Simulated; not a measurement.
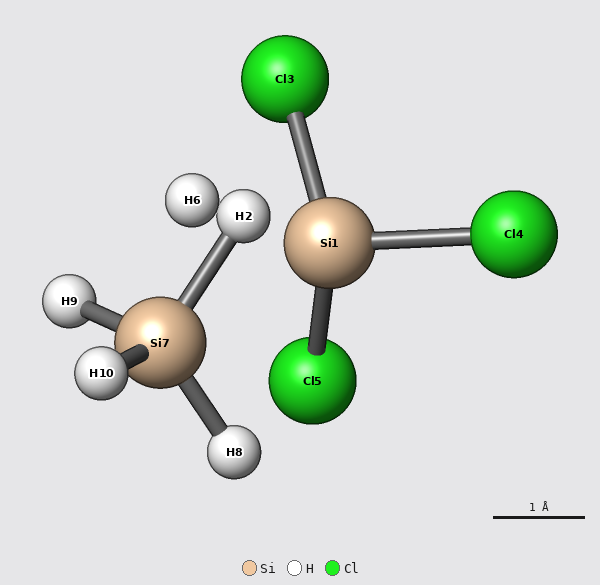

Figure 1. The structure as given in the input (ball-and-stick view, seen at a tilt; atoms are numbered from 1 in the order of the input). Bond lengths as drawn: Cl–Si 2.09 Å and H–Si 1.48 to 1.67 Å.

## Molecular dynamics of Si$_{2}$H$_{5}$Cl$_{3}$ (part 1 of 2)

- system: Si$_{2}$H$_{5}$Cl$_{3}$
- method: RKS B3LYP-D4/def2-SVP

It belongs to a series of runs on one base structure; here: dynamics from the highest image of the converged band. Figures and captions count atoms from 1; the log counts them from 0 in places.

Input file
```yaml
crystal:
  periodic: [false, false, false]
  atoms:
    - { symbol: Si, position_ang: [-0.865238, -0.9302, -0.60479] }
    - { symbol: H, position_ang: [0.551061, -0.520399, 0.799572] }
    - { symbol: Cl, position_ang: [0.107708, -2.488554, -1.611418] }
    - { symbol: Cl, position_ang: [-2.425204, -1.78349, 0.500561] }
    - { symbol: Cl, position_ang: [-1.759915, 0.282695, -2.059908] }
    - { symbol: H, position_ang: [1.320596, -0.317259, 1.373636] }
    - { symbol: Si, position_ang: [0.710116, 1.109044, 0.475645] }
    - { symbol: H, position_ang: [-0.61188, 1.796315, 0.372819] }
    - { symbol: H, position_ang: [1.509561, 0.963597, -0.762062] }
    - { symbol: H, position_ang: [1.463196, 1.888252, 1.515745] }
basis:
  gaussian: { orbitals: def2-SVP }
hamiltonian:
  xc: b3lyp
  dispersion: d4
md:
  timestep: 0.5
  n_steps: 72
  ensemble: nve
  temperature: 300.0
  initial_velocities: maxwell_boltzmann
  seed: 11467
```

Machine: 2 threads of Arm Neoverse V1, 24 GiB of memory available, shared host.

Launch command:
```bash
dft run input.yaml --threads 2 --pin off --max-ram 3072MiB --backend cpu --events-out ev --progress --plain --runs-dir out
```

Log
```
Engine: dft, aarch64-unknown-linux-gnu
Functional definition: B3LYP
  parameter a0 = 0.2
  parameter ax = 0.72
  parameter ac = 0.81
  exchange = (1 - a0 - ax)*slater_x + ax*b88_x + a0*exact_x
  correlation = (1 - ac)*vwn_rpa_c + ac*lyp_c
1143 factors; integrals over basis functions are off by at most 4.2e-4 eV
mean field evaluation 1: about -53389.5022 eV, gradient 1.8e1 eV
mean field evaluation 2: about -53389.2615 eV, gradient 2.1e1 eV
mean field evaluation 4: about -53390.3706 eV, gradient 8.2e-1 eV
mean field evaluation 8: about -53390.3724 eV, gradient 1.1e-2 eV
mean field -53390.37244082 eV, -1962.0599979058 hartree, gradient 6.8e-5 eV, S^2 0.000000; 0 other end points of the search recorded, 0 dependent functions left out
the calculation of the forces begins
reference -53390.37273504 eV, -1962.0600087181 hartree; 42, 42 occupied and 73, 73 virtual orbitals, 1143 factors
md step     0: t =     0.00 fs  T =   300.0 K  F+E_penalty+E_count = -53390.98304050 eV  E_kin = 0.310224 eV  conserved = -53390.67281650 eV  (23 SCF iters)
these checks for a lower state are left out or cut short: starts, cluster_reference, orbital_swaps, neighbouring_geometries, increment
1143 factors; integrals over basis functions are off by at most 4.3e-4 eV
mean field evaluation 16: about -53390.3708 eV, gradient 1.9e-2 eV
mean field -53390.37076791 eV, -1962.0599364275 hartree, gradient 4.2e-5 eV, S^2 0.000000; 0 other end points of the search recorded, 0 dependent functions left out
the calculation of the forces begins
reference -53390.37106230 eV, -1962.0599472463 hartree; 42, 42 occupied and 73, 73 virtual orbitals, 1143 factors
md step     1: t =     0.50 fs  T =   298.5 K  F+E_penalty+E_count = -53390.98145658 eV  E_kin = 0.308652 eV  conserved = -53390.67280429 eV  (23 SCF iters, 3 dispersion substeps)
[... from here on the SCF iterations and repeated set-up lines of each step are left out, up to the last step ...]
md step     2: t =     1.00 fs  T =   294.5 K  F+E_penalty+E_count = -53390.97725279 eV  E_kin = 0.304493 eV  conserved = -53390.67276014 eV  (23 SCF iters, 3 dispersion substeps)
md step     3: t =     1.50 fs  T =   288.6 K  F+E_penalty+E_count = -53390.97115426 eV  E_kin = 0.298463 eV  conserved = -53390.67269085 eV  (23 SCF iters, 3 dispersion substeps)
md step     4: t =     2.00 fs  T =   282.1 K  F+E_penalty+E_count = -53390.96427895 eV  E_kin = 0.291672 eV  conserved = -53390.67260655 eV  (23 SCF iters, 3 dispersion substeps)
md step     5: t =     2.50 fs  T =   276.1 K  F+E_penalty+E_count = -53390.95798802 eV  E_kin = 0.285471 eV  conserved = -53390.67251712 eV  (22 SCF iters, 3 dispersion substeps)
md step     6: t =     3.00 fs  T =   272.0 K  F+E_penalty+E_count = -53390.95373114 eV  E_kin = 0.281300 eV  conserved = -53390.67243162 eV  (24 SCF iters, 3 dispersion substeps)
md step     7: t =     3.50 fs  T =   271.3 K  F+E_penalty+E_count = -53390.95290504 eV  E_kin = 0.280548 eV  conserved = -53390.67235705 eV  (24 SCF iters, 3 dispersion substeps)
md step     8: t =     4.00 fs  T =   275.1 K  F+E_penalty+E_count = -53390.95674461 eV  E_kin = 0.284446 eV  conserved = -53390.67229837 eV  (24 SCF iters, 3 dispersion substeps)
md step     9: t =     4.50 fs  T =   284.3 K  F+E_penalty+E_count = -53390.96625240 eV  E_kin = 0.293995 eV  conserved = -53390.67225788 eV  (23 SCF iters, 3 dispersion substeps)
md step    10: t =     5.00 fs  T =   299.7 K  F+E_penalty+E_count = -53390.98216511 eV  E_kin = 0.309929 eV  conserved = -53390.67223632 eV  (23 SCF iters, 3 dispersion substeps)
md step    11: t =     5.50 fs  T =   321.7 K  F+E_penalty+E_count = -53391.00494013 eV  E_kin = 0.332707 eV  conserved = -53390.67223359 eV  (23 SCF iters, 3 dispersion substeps)
md step    12: t =     6.00 fs  T =   350.6 K  F+E_penalty+E_count = -53391.03474967 eV  E_kin = 0.362500 eV  conserved = -53390.67224982 eV  (24 SCF iters, 3 dispersion substeps)
md step    13: t =     6.50 fs  T =   386.0 K  F+E_penalty+E_count = -53391.07148518 eV  E_kin = 0.399201 eV  conserved = -53390.67228395 eV  (24 SCF iters, 3 dispersion substeps)
md step    14: t =     7.00 fs  T =   427.9 K  F+E_penalty+E_count = -53391.11480131 eV  E_kin = 0.442470 eV  conserved = -53390.67233129 eV  (24 SCF iters, 3 dispersion substeps)
md step    15: t =     7.50 fs  T =   475.6 K  F+E_penalty+E_count = -53391.16423277 eV  E_kin = 0.491854 eV  conserved = -53390.67237924 eV  (25 SCF iters, 3 dispersion substeps)
md step    16: t =     8.00 fs  T =   529.0 K  F+E_penalty+E_count = -53391.21941878 eV  E_kin = 0.547013 eV  conserved = -53390.67240616 eV  (24 SCF iters, 3 dispersion substeps)
md step    17: t =     8.50 fs  T =   588.0 K  F+E_penalty+E_count = -53391.28043904 eV  E_kin = 0.608052 eV  conserved = -53390.67238654 eV  (25 SCF iters, 3 dispersion substeps)
md step    18: t =     9.00 fs  T =   653.6 K  F+E_penalty+E_count = -53391.34815879 eV  E_kin = 0.675851 eV  conserved = -53390.67230818 eV  (24 SCF iters, 3 dispersion substeps)
md step    19: t =     9.50 fs  T =   727.3 K  F+E_penalty+E_count = -53391.42430370 eV  E_kin = 0.752102 eV  conserved = -53390.67220158 eV  (25 SCF iters, 3 dispersion substeps)
md step    20: t =    10.00 fs  T =   811.1 K  F+E_penalty+E_count = -53391.51090962 eV  E_kin = 0.838768 eV  conserved = -53390.67214115 eV  (22 SCF iters, 3 dispersion substeps)
md step    21: t =    10.50 fs  T =   906.1 K  F+E_penalty+E_count = -53391.60916588 eV  E_kin = 0.936965 eV  conserved = -53390.67220079 eV  (23 SCF iters, 3 dispersion substeps)
md step    22: t =    11.00 fs  T =  1011.5 K  F+E_penalty+E_count = -53391.71832264 eV  E_kin = 1.045930 eV  conserved = -53390.67239240 eV  (23 SCF iters, 3 dispersion substeps)
md step    23: t =    11.50 fs  T =  1124.6 K  F+E_penalty+E_count = -53391.83556467 eV  E_kin = 1.162918 eV  conserved = -53390.67264670 eV  (24 SCF iters, 3 dispersion substeps)
md step    24: t =    12.00 fs  T =  1241.9 K  F+E_penalty+E_count = -53391.95707526 eV  E_kin = 1.284207 eV  conserved = -53390.67286835 eV  (24 SCF iters, 3 dispersion substeps)
md step    25: t =    12.50 fs  T =  1360.1 K  F+E_penalty+E_count = -53392.07949473 eV  E_kin = 1.406490 eV  conserved = -53390.67300509 eV  (23 SCF iters, 3 dispersion substeps)
md step    26: t =    13.00 fs  T =  1477.3 K  F+E_penalty+E_count = -53392.20074865 eV  E_kin = 1.527681 eV  conserved = -53390.67306732 eV  (23 SCF iters, 3 dispersion substeps)
md step    27: t =    13.50 fs  T =  1592.5 K  F+E_penalty+E_count = -53392.31988014 eV  E_kin = 1.646774 eV  conserved = -53390.67310617 eV  (23 SCF iters, 3 dispersion substeps)
md step    28: t =    14.00 fs  T =  1705.0 K  F+E_penalty+E_count = -53392.43624539 eV  E_kin = 1.763072 eV  conserved = -53390.67317378 eV  (22 SCF iters, 3 dispersion substeps)
md step    29: t =    14.50 fs  T =  1813.6 K  F+E_penalty+E_count = -53392.54872653 eV  E_kin = 1.875431 eV  conserved = -53390.67329585 eV  (22 SCF iters, 3 dispersion substeps)
md step    30: t =    15.00 fs  T =  1916.6 K  F+E_penalty+E_count = -53392.65540515 eV  E_kin = 1.981942 eV  conserved = -53390.67346364 eV  (22 SCF iters, 3 dispersion substeps)
md step    31: t =    15.50 fs  T =  2011.6 K  F+E_penalty+E_count = -53392.75376245 eV  E_kin = 2.080133 eV  conserved = -53390.67362967 eV  (22 SCF iters, 3 dispersion substeps)
md step    32: t =    16.00 fs  T =  2096.2 K  F+E_penalty+E_count = -53392.84138299 eV  E_kin = 2.167665 eV  conserved = -53390.67371776 eV  (23 SCF iters, 3 dispersion substeps)
md step    33: t =    16.50 fs  T =  2169.5 K  F+E_penalty+E_count = -53392.91707414 eV  E_kin = 2.243417 eV  conserved = -53390.67365686 eV  (23 SCF iters, 3 dispersion substeps)
md step    34: t =    17.00 fs  T =  2232.4 K  F+E_penalty+E_count = -53392.98188381 eV  E_kin = 2.308435 eV  conserved = -53390.67344866 eV  (23 SCF iters, 3 dispersion substeps)
md step    35: t =    17.50 fs  T =  2287.9 K  F+E_penalty+E_count = -53393.03903218 eV  E_kin = 2.365833 eV  conserved = -53390.67319931 eV  (23 SCF iters, 3 dispersion substeps)
md step    36: t =    18.00 fs  T =  2339.5 K  F+E_penalty+E_count = -53393.09228715 eV  E_kin = 2.419225 eV  conserved = -53390.67306214 eV  (23 SCF iters, 3 dispersion substeps)
md step    37: t =    18.50 fs  T =  2389.2 K  F+E_penalty+E_count = -53393.14370280 eV  E_kin = 2.470594 eV  conserved = -53390.67310853 eV  (23 SCF iters, 3 dispersion substeps)
md step    38: t =    19.00 fs  T =  2436.3 K  F+E_penalty+E_count = -53393.19259925 eV  E_kin = 2.519342 eV  conserved = -53390.67325745 eV  (23 SCF iters, 3 dispersion substeps)
md step    39: t =    19.50 fs  T =  2478.9 K  F+E_penalty+E_count = -53393.23672866 eV  E_kin = 2.563364 eV  conserved = -53390.67336510 eV  (23 SCF iters, 3 dispersion substeps)
md step    40: t =    20.00 fs  T =  2515.3 K  F+E_penalty+E_count = -53393.27440340 eV  E_kin = 2.601049 eV  conserved = -53390.67335410 eV  (23 SCF iters, 3 dispersion substeps)
md step    41: t =    20.50 fs  T =  2545.7 K  F+E_penalty+E_count = -53393.30572902 eV  E_kin = 2.632489 eV  conserved = -53390.67324014 eV  (23 SCF iters, 3 dispersion substeps)
md step    42: t =    21.00 fs  T =  2571.6 K  F+E_penalty+E_count = -53393.33235912 eV  E_kin = 2.659254 eV  conserved = -53390.67310468 eV  (23 SCF iters, 3 dispersion substeps)
md step    43: t =    21.50 fs  T =  2594.8 K  F+E_penalty+E_count = -53393.35626639 eV  E_kin = 2.683236 eV  conserved = -53390.67303034 eV  (23 SCF iters, 3 dispersion substeps)
md step    44: t =    22.00 fs  T =  2616.3 K  F+E_penalty+E_count = -53393.37850044 eV  E_kin = 2.705449 eV  conserved = -53390.67305127 eV  (23 SCF iters, 3 dispersion substeps)
md step    45: t =    22.50 fs  T =  2635.6 K  F+E_penalty+E_count = -53393.39860505 eV  E_kin = 2.725441 eV  conserved = -53390.67316430 eV  (23 SCF iters, 3 dispersion substeps)
md step    46: t =    23.00 fs  T =  2651.0 K  F+E_penalty+E_count = -53393.41467515 eV  E_kin = 2.741350 eV  conserved = -53390.67332495 eV  (23 SCF iters, 3 dispersion substeps)
md step    47: t =    23.50 fs  T =  2660.0 K  F+E_penalty+E_count = -53393.42407581 eV  E_kin = 2.750631 eV  conserved = -53390.67344464 eV  (23 SCF iters, 3 dispersion substeps)
md step    48: t =    24.00 fs  T =  2660.7 K  F+E_penalty+E_count = -53393.42480603 eV  E_kin = 2.751374 eV  conserved = -53390.67343224 eV  (23 SCF iters, 3 dispersion substeps)
md step    49: t =    24.50 fs  T =  2653.2 K  F+E_penalty+E_count = -53393.41688860 eV  E_kin = 2.743631 eV  conserved = -53390.67325804 eV  (23 SCF iters, 3 dispersion substeps)
md step    50: t =    25.00 fs  T =  2639.9 K  F+E_penalty+E_count = -53393.40281420 eV  E_kin = 2.729819 eV  conserved = -53390.67299500 eV  (23 SCF iters, 3 dispersion substeps)
md step    51: t =    25.50 fs  T =  2624.2 K  F+E_penalty+E_count = -53393.38642256 eV  E_kin = 2.713635 eV  conserved = -53390.67278800 eV  (23 SCF iters, 3 dispersion substeps)
md step    52: t =    26.00 fs  T =  2609.1 K  F+E_penalty+E_count = -53393.37073133 eV  E_kin = 2.697988 eV  conserved = -53390.67274360 eV  (23 SCF iters, 3 dispersion substeps)
md step    53: t =    26.50 fs  T =  2595.1 K  F+E_penalty+E_count = -53393.35638027 eV  E_kin = 2.683547 eV  conserved = -53390.67283325 eV  (23 SCF iters, 3 dispersion substeps)
md step    54: t =    27.00 fs  T =  2581.2 K  F+E_penalty+E_count = -53393.34204613 eV  E_kin = 2.669116 eV  conserved = -53390.67292973 eV  (23 SCF iters, 3 dispersion substeps)
md step    55: t =    27.50 fs  T =  2565.9 K  F+E_penalty+E_count = -53393.32629252 eV  E_kin = 2.653359 eV  conserved = -53390.67293362 eV  (23 SCF iters, 3 dispersion substeps)
md step    56: t =    28.00 fs  T =  2549.4 K  F+E_penalty+E_count = -53393.30907339 eV  E_kin = 2.636233 eV  conserved = -53390.67284059 eV  (23 SCF iters, 3 dispersion substeps)
md step    57: t =    28.50 fs  T =  2532.8 K  F+E_penalty+E_count = -53393.29184470 eV  E_kin = 2.619130 eV  conserved = -53390.67271445 eV  (24 SCF iters, 3 dispersion substeps)
md step    58: t =    29.00 fs  T =  2518.2 K  F+E_penalty+E_count = -53393.27660388 eV  E_kin = 2.603976 eV  conserved = -53390.67262810 eV  (23 SCF iters, 3 dispersion substeps)
md step    59: t =    29.50 fs  T =  2506.7 K  F+E_penalty+E_count = -53393.26472607 eV  E_kin = 2.592095 eV  conserved = -53390.67263128 eV  (27 SCF iters, 3 dispersion substeps)
md step    60: t =    30.00 fs  T =  2498.3 K  F+E_penalty+E_count = -53393.25619196 eV  E_kin = 2.583461 eV  conserved = -53390.67273141 eV  (27 SCF iters, 3 dispersion substeps)
md step    61: t =    30.50 fs  T =  2491.7 K  F+E_penalty+E_count = -53393.24947093 eV  E_kin = 2.576580 eV  conserved = -53390.67289056 eV  (24 SCF iters, 3 dispersion substeps)
md step    62: t =    31.00 fs  T =  2484.4 K  F+E_penalty+E_count = -53393.24211561 eV  E_kin = 2.569084 eV  conserved = -53390.67303192 eV  (27 SCF iters, 3 dispersion substeps)
md step    63: t =    31.50 fs  T =  2474.6 K  F+E_penalty+E_count = -53393.23196592 eV  E_kin = 2.558900 eV  conserved = -53390.67306597 eV  (29 SCF iters, 3 dispersion substeps)
md step    64: t =    32.00 fs  T =  2461.7 K  F+E_penalty+E_count = -53393.21850762 eV  E_kin = 2.545559 eV  conserved = -53390.67294838 eV  (29 SCF iters, 3 dispersion substeps)
md step    65: t =    32.50 fs  T =  2447.4 K  F+E_penalty+E_count = -53393.20352748 eV  E_kin = 2.530795 eV  conserved = -53390.67273202 eV  (22 SCF iters, 3 dispersion substeps)
md step    66: t =    33.00 fs  T =  2434.8 K  F+E_penalty+E_count = -53393.19029340 eV  E_kin = 2.517739 eV  conserved = -53390.67255485 eV  (23 SCF iters, 3 dispersion substeps)
md step    67: t =    33.50 fs  T =  2426.2 K  F+E_penalty+E_count = -53393.18147389 eV  E_kin = 2.508934 eV  conserved = -53390.67253972 eV  (22 SCF iters, 3 dispersion substeps)
md step    68: t =    34.00 fs  T =  2422.1 K  F+E_penalty+E_count = -53393.17732126 eV  E_kin = 2.504637 eV  conserved = -53390.67268466 eV  (22 SCF iters, 3 dispersion substeps)
md step    69: t =    34.50 fs  T =  2420.3 K  F+E_penalty+E_count = -53393.17570097 eV  E_kin = 2.502835 eV  conserved = -53390.67286577 eV  (22 SCF iters, 3 dispersion substeps)
md step    70: t =    35.00 fs  T =  2418.5 K  F+E_penalty+E_count = -53393.17389709 eV  E_kin = 2.500939 eV  conserved = -53390.67295812 eV  (22 SCF iters, 3 dispersion substeps)
md step    71: t =    35.50 fs  T =  2415.3 K  F+E_penalty+E_count = -53393.17049437 eV  E_kin = 2.497566 eV  conserved = -53390.67292818 eV  (22 SCF iters, 3 dispersion substeps)
these checks for a lower state are left out or cut short: starts, cluster_reference, orbital_swaps, neighbouring_geometries, increment
1132 factors; integrals over basis functions are off by at most 5.8e-4 eV
mean field -53392.62683900 eV, -1962.1428455110 hartree, gradient 1.0e-5 eV, S^2 0.000000; 0 other end points of the search recorded, 0 dependent functions left out
the calculation of the forces begins
reference -53392.62714852 eV, -1962.1428568854 hartree; 42, 42 occupied and 73, 73 virtual orbitals, 1132 factors
1132 factors; integrals over basis functions are off by at most 5.8e-4 eV
mean field evaluation 448: about -53392.6268 eV, gradient 1.0e-5 eV
mean field -53392.62683900 eV, -1962.1428455110 hartree, gradient 1.0e-5 eV, S^2 0.000000; 1 other end points of the search recorded, 0 dependent functions left out
the calculation of the forces begins
reference -53392.62714852 eV, -1962.1428568854 hartree; 42, 42 occupied and 73, 73 virtual orbitals, 1132 factors
md step    72: t =    36.00 fs  T =  2410.9 K  F+E_penalty+E_count = -53393.16593477 eV  E_kin = 2.493108 eV  conserved = -53390.67282710 eV  (24 SCF iters, 3 dispersion substeps)
```

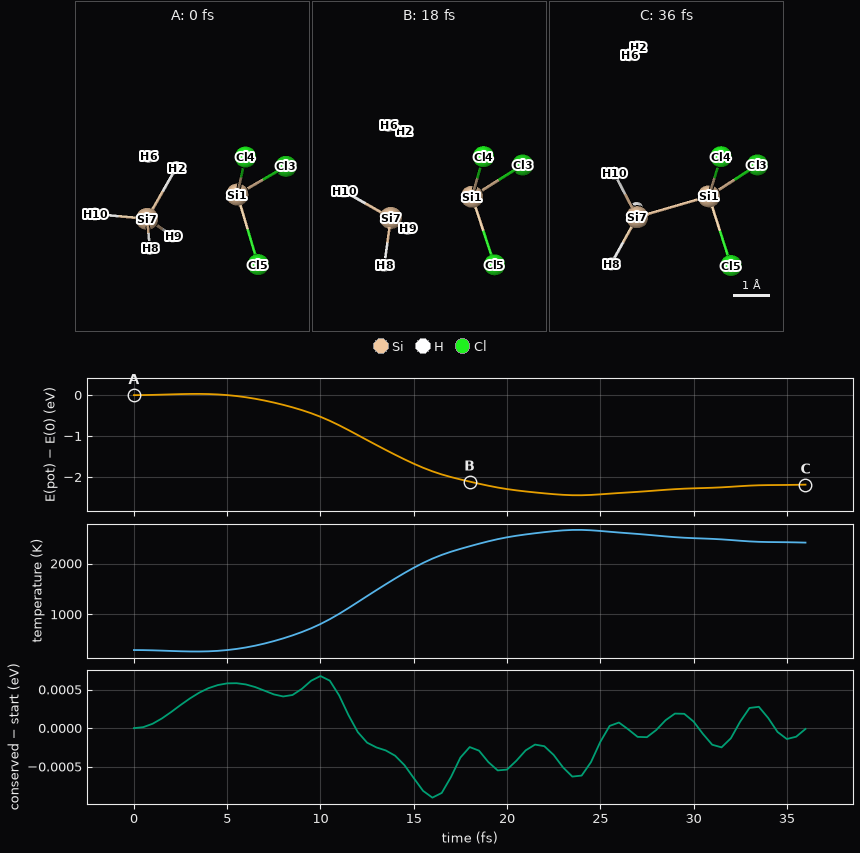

Figure 2. Frames of the molecular dynamics (ball-and-stick, seen at a tilt) above the curves, on which the letters mark them. The trajectory kept here has 73 frames over 36 fs. The temperature starts at 300 K, ranges from 271 to 2661 K and averages 2521 K over the second half. The potential energy ends 2.183 eV below its first value. The conserved quantity stays within 0.0016 eV. After an unweighted best fit of the last frame on the first, the root-mean-square displacement is 1.44 Å, and H2 has moved furthest (2.79 Å).

```
Total energy: -53393.16624428 eV, -1962.1626682894 hartree
Atom 0 at    -0.838274    -0.773277    -0.579618 Å, force    -0.959972    -0.510753    -1.518584 eV/Å
Atom 1 at     2.388724    -2.796812     2.732523 Å, force     0.527690     0.228669    -0.178733 eV/Å
Atom 2 at     0.126704    -2.382316    -1.461072 Å, force     0.372398     0.212546    -0.001780 eV/Å
Atom 3 at    -2.322211    -1.773213     0.469760 Å, force     0.138717     0.470998     0.396824 eV/Å
Atom 4 at    -1.800082     0.337238    -2.065485 Å, force    -0.366224    -0.153440    -0.363938 eV/Å
Atom 5 at     3.073625    -2.502586     2.506769 Å, force    -0.533354    -0.226019     0.172967 eV/Å
Atom 6 at     0.451136     0.935845     0.185623 Å, force     0.967039     0.027119     1.809484 eV/Å
Atom 7 at     0.193240     2.426580    -0.021574 Å, force    -0.350134    -0.844128     0.036239 eV/Å
Atom 8 at     1.881140     0.691273    -0.178205 Å, force    -0.126577    -0.067857    -0.092133 eV/Å
Atom 9 at     0.282662     0.429648     1.631372 Å, force     0.330415     0.862866    -0.260346 eV/Å
Dipole moment:     0.224667     0.285001     0.186937 e Å
```

Run time: the B3LYP-D4/def2-SVP dynamics run behind this (10 atoms in its input) took 4.2 min of wall time on 2 threads of Arm Neoverse V1. The machine was shared, and the program was a development build.
